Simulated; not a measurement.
**U-wB97M-V/def2-TZVPP run of AlH2O (SMILES [O][AlH2])**

Aim: the vertical ionisation energy of AlH2O at U-wB97M-V/def2-TZVPP, from 2 runs. 

Program for the calculation: unnamed code.

43 further runs of the same task are left out: 1 that didn't finish, 42 set aside as unsound or not needed.

### 1 Starting point

The species is AlH2O (4 atoms), meant as a doublet with charge 0. As SMILES, `[O][AlH2]`. The coordinates come from a PBE0-D4/def2-TZVP relaxation.

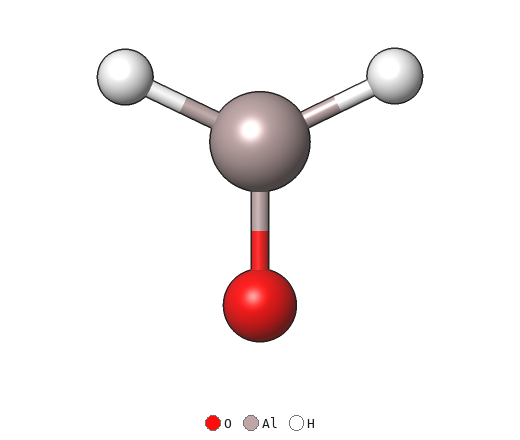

The structure, seen from a chosen angle (oxygen red, aluminium light grey, hydrogen white).

### 2 The energy at U-wB97M-V/def2-TZVPP

The input, input.yaml:

```yaml
crystal:
  periodic: [false, false, false]
  atoms:
    - {symbol: O, position_ang: [0.062600, -0.856300, 1.401400]}
    - {symbol: Al, position_ang: [0.011300, 0.029900, -0.080400]}
    - {symbol: H, position_ang: [-1.149600, -0.360800, -1.076000]}
    - {symbol: H, position_ang: [1.131100, 1.126800, -0.265300]}
basis:
  gaussian: {orbitals: def2-TZVPP}
magnetization: {spin_polarized: true, initial_magnetization: 1}
hamiltonian: {xc: {name: wB97M-V}}
accuracy: high
output: {orbitals: {seedname: orbitals}}
```

The run is started by

```
$ dft run input.yaml --threads 1 --pin off --max-ram 3480MiB --events-out events.jsonl --progress --plain --runs-dir runs
```

Standard output:

```text
Warning: RAYON_NUM_THREADS=1 ignored (pool sized by the plan → 1); use --threads N
Functional definition: wB97M-V
  name "wB97M-V"
  parameter omega = 0.3/bohr
  parameter cx = 0.15
  parameter cx01 = 1.007
  parameter cx10 = 0.259
  parameter css00 = 0.443
  parameter css04 = -1.437
  parameter css10 = -4.535
  parameter css20 = -3.390
  parameter css43 = 4.278
  parameter cos00 = 1.000
  parameter cos10 = 1.358
  parameter cos20 = 2.924
  parameter cos21 = -8.812
  parameter cos60 = -1.390
  parameter cos61 = 9.142
  parameter b = 6.0
  parameter c = 0.01
  gx(w, u) = 1 - cx + cx01*u + cx10*w
  gss(w, u) = css00 + css04*u^4 + css10*w + css20*w^2 + css43*w^4*u^3
  gos(w, u) = cos00 + cos10*w + (cos20 + cos21*u)*w^2 + (cos60 + cos61*u)*w^6
  exchange = spin_sum(e_x_unif_sr(omega)*gx(b97_w, b97_u_x)) + cx*exact_x_sr(omega) + exact_x_lr(omega)
  correlation = spin_sum(e_c_pw_mod_same_spin*gss(b97_w, b97_u_same))
      + integral(e_c_pw_mod_opposite_spin*gos(b97_w_opposite, b97_u_opposite)) + vv10(b, c)
1584 factors; integrals over basis functions are off by at most 2.8e-9 eV
296 factors; integrals over basis functions are off by at most 1.3e-9 eV
mean field evaluation 1: about -8662.5365 eV, gradient 4.9e1 eV
mean field evaluation 2: about -8557.3938 eV, gradient 1.3e2 eV
mean field evaluation 4: about -8674.0364 eV, gradient 5.7e0 eV
mean field evaluation 8: about -8674.8899 eV, gradient 7.5e-1 eV
mean field evaluation 16: about -8674.8926 eV, gradient 9.2e-4 eV
mean field evaluation 32: about -8674.8926 eV, gradient 1.9e-6 eV
mean field -8674.89260163 eV, -318.7964230564 hartree, gradient 3.1e-8 eV, S^2 0.754247; 4 other end points of the search recorded, 0 dependent functions left out
reference -8674.89260571 eV, -318.7964232064 hartree; 12, 11 occupied and 89, 90 virtual orbitals, 1584 factors
Total energy: -8674.89260571 eV, -318.7964232064 hartree
```

It took 74 s on 1 thread of Arm Neoverse V2, shared host; peak memory 0.66 GiB.

### 3 The singlet cation

The input, molecule.yaml:

```yaml
crystal:
  periodic: [false, false, false]
  atoms:
    - symbol: O
      position_ang: [0.062600, -0.856300, 1.401400]
    - symbol: Al
      position_ang: [0.011300, 0.029900, -0.080400]
    - symbol: H
      position_ang: [-1.149600, -0.360800, -1.076000]
    - symbol: H
      position_ang: [1.131100, 1.126800, -0.265300]
basis:
  gaussian:
    orbitals: def2-TZVPP
total_charge: 1
hamiltonian:
  xc: {name: wB97M-V}
accuracy: high
output: {orbitals: {seedname: orbitals}}
```

The run is started by

```
$ dft run molecule.yaml --threads 1 --pin off --max-ram 3480MiB --events-out events.jsonl --progress --plain --runs-dir runs
```

Standard output:

```text
Warning: RAYON_NUM_THREADS=1 ignored (pool sized by the plan → 1); use --threads N
Functional definition: wB97M-V
  name "wB97M-V"
  parameter omega = 0.3/bohr
  parameter cx = 0.15
  parameter cx01 = 1.007
  parameter cx10 = 0.259
  parameter css00 = 0.443
  parameter css04 = -1.437
  parameter css10 = -4.535
  parameter css20 = -3.390
  parameter css43 = 4.278
  parameter cos00 = 1.000
  parameter cos10 = 1.358
  parameter cos20 = 2.924
  parameter cos21 = -8.812
  parameter cos60 = -1.390
  parameter cos61 = 9.142
  parameter b = 6.0
  parameter c = 0.01
  gx(w, u) = 1 - cx + cx01*u + cx10*w
  gss(w, u) = css00 + css04*u^4 + css10*w + css20*w^2 + css43*w^4*u^3
  gos(w, u) = cos00 + cos10*w + (cos20 + cos21*u)*w^2 + (cos60 + cos61*u)*w^6
  exchange = spin_sum(e_x_unif_sr(omega)*gx(b97_w, b97_u_x)) + cx*exact_x_sr(omega) + exact_x_lr(omega)
  correlation = spin_sum(e_c_pw_mod_same_spin*gss(b97_w, b97_u_same))
      + integral(e_c_pw_mod_opposite_spin*gos(b97_w_opposite, b97_u_opposite)) + vv10(b, c)
1584 factors; integrals over basis functions are off by at most 2.8e-9 eV
296 factors; integrals over basis functions are off by at most 1.3e-9 eV
mean field evaluation 1: about -8628.0425 eV, gradient 1.2e2 eV
mean field evaluation 2: about -8401.2028 eV, gradient 2.0e2 eV
mean field evaluation 4: about -8659.3731 eV, gradient 3.6e1 eV
mean field evaluation 8: about -8662.3157 eV, gradient 1.3e0 eV
mean field evaluation 16: about -8662.3198 eV, gradient 3.4e-5 eV
mean field evaluation 32: about -8662.3198 eV, gradient 2.3e-8 eV
mean field -8662.31980298 eV, -318.3343812282 hartree, gradient 2.3e-8 eV, S^2 0.000000; 2 other end points of the search recorded, 0 dependent functions left out
reference -8662.31980752 eV, -318.3343813952 hartree; 11, 11 occupied and 90, 90 virtual orbitals, 1584 factors
Total energy: -8662.31980752 eV, -318.3343813952 hartree
```

It took 32 s on 1 thread of Arm Neoverse V2, shared host; peak memory 0.39 GiB.

### 4 What came out

Level: U-wB97M-V/def2-TZVPP.

| quantity | value |
| --- | --- |
| doublet AlH2O: total energy | -318.79642 Eh |
| doublet AlH2O: HOMO energy (highest over α and β) | -11.18 eV |
| doublet AlH2O: LUMO energy (lowest over α and β) | -2.02 eV |
| doublet AlH2O: ⟨S²⟩ | 0.754 |
| singlet cation: total energy | -318.33438 Eh |
| singlet cation: HOMO energy | -19.04 eV |
| singlet cation: LUMO energy | -12.32 eV |
| singlet cation: HOMO–LUMO gap | 6.72 eV |
| vertical ionisation energy (to the singlet cation) | 12.573 eV |

What this shows: The vertical ionisation energy comes to 12.57 eV (1213 kJ/mol). Only the singlet of the ionised species was computed; a triplet could lie lower.
